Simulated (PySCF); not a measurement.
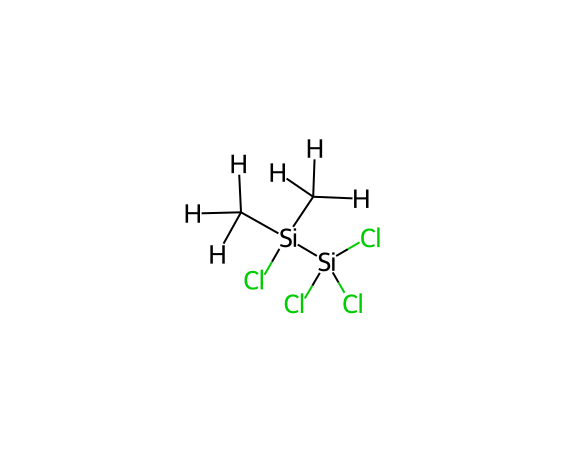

Source: calculation with PySCF.

### Write the SMILES.

C[Si](C)(Cl)[Si](Cl)(Cl)Cl

### What is the molecular formula?

C2H6Cl4Si2.

The PBE0-D3(BJ)/def2-SVP geometry optimisation behind this (14 atoms in its input) needed 3.4 min of wall time on one thread (processor not recorded).
